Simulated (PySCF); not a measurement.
**What a change does: single-point calculation on CH5Al**

System: CH5Al.
Method of run A: RKS PBE-D4/def2-TZVPP, density fitting (PySCF 2.14.0).

The geometry comes from this level: PBE0-D4/def2-TZVP. Text and figures count atoms from 1; the logs count them from 0 in places.

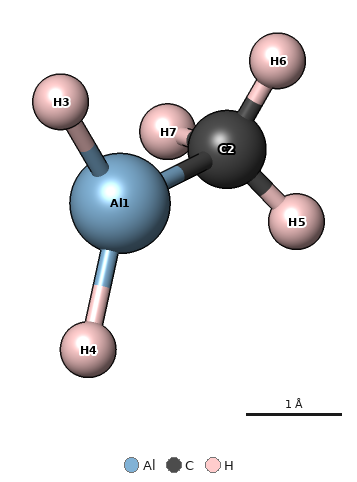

Figure 1. The structure as given in the input (ball-and-stick view, seen at a tilt; atoms are numbered from 1 in the order of the input). Sticks mark near contacts. Bond lengths as drawn: Al–C 1.95 Å, Al–H 1.59 Å and C–H 1.09 to 1.10 Å.

### The input, run A
```python
import json, numpy as np
from pyscf import gto, scf, dft, mp, cc
EV, BOHR = 27.211386245988, 0.529177210903
mol = gto.M(atom="""
Al -0.558410 -0.125666 -0.741343
C 0.416594 -0.902459 0.758371
H 0.128965 0.014467 -2.168888
H -2.065525 0.351456 -0.567798
H 0.077230 -0.518521 1.723850
H 1.495803 -0.746745 0.681266
H 0.255168 -1.987431 0.776686
""", basis="def2-tzvpp", charge=0, spin=0, max_memory=7225, verbose=0)
def mean_field(mol, dm=None):
    mf = dft.RKS(mol, xc="pbe").density_fit()
    mf.conv_tol = 1e-9; mf.grids.level = 4
    mf.kernel(dm0=dm)
    if not mf.converged: mf = mf.newton().run(mf.mo_coeff, mf.mo_occ)
    assert mf.converged
    return mf
def d4(mol):
    from pyscf.dispersion.dftd4 import DFTD4Dispersion
    real = gto.M(atom=[(mol.atom_pure_symbol(i), mol.atom_coord(i)) for i in range(7)], unit='B', charge=mol.charge, spin=None, basis='def2-svp', verbose=0)
    r = DFTD4Dispersion(real, xc="pbe", atm=True).get_dispersion(grad=True); return r["energy"], r["gradient"]
def energy_and_gradient(mol, dm=None):
    mf = mean_field(mol, dm); e, g = d4(mol)
    return mf, (mf.e_tot + e) * EV, (mf.nuc_grad_method().kernel()[:7] + g) * EV / BOHR
out = {}
mf = mean_field(mol); e = d4(mol)[0]
out.update(energy=(mf.e_tot + e) * EV, converged=True, dispersion=e * EV)
out['s2'] = mf.spin_square()[0]; out['nelec'] = mol.nelec
print(f"Total energy {out['energy']:.6f} eV, <S^2> {out['s2']:.4f}")
json.dump(out, open("out.json", "w"), default=float)
```

Launched with:
```bash
OMP_NUM_THREADS=4 python run.py
```

Hardware: 4 threads of AMD EPYC, 23 GiB of memory available, shared host.

### Output (run A)
```
Total energy -7710.168450 eV, <S^2> 0.0000
```

For run B the input was changed thus:
```diff
-    mf = dft.RKS(mol, xc="pbe").density_fit()
+    mf = dft.RKS(mol, xc="pbe0").density_fit()
-    r = DFTD4Dispersion(real, xc="pbe", atm=True).get_dispersion(grad=True); return r["energy"], r["gradient"]
+    r = DFTD4Dispersion(real, xc="pbe0", atm=True).get_dispersion(grad=True); return r["energy"], r["gradient"]
```

Predict how the results change.

The total energies belong to different models, so their difference says nothing on which is more stable or more accurate. The functional changes from PBE to PBE0.

### Output (run B)
```
Total energy -7711.119395 eV, <S^2> 0.0000
```

### The two runs side by side

| quantity | run A | run B |
| --- | --- | --- |
| outcome | converged | converged |
| total energy (hartree) | −283.343464 | −283.378411 |
| basis functions | 143 | 143 |
| wall time (shared host) | 3.9 s | 3.8 s |
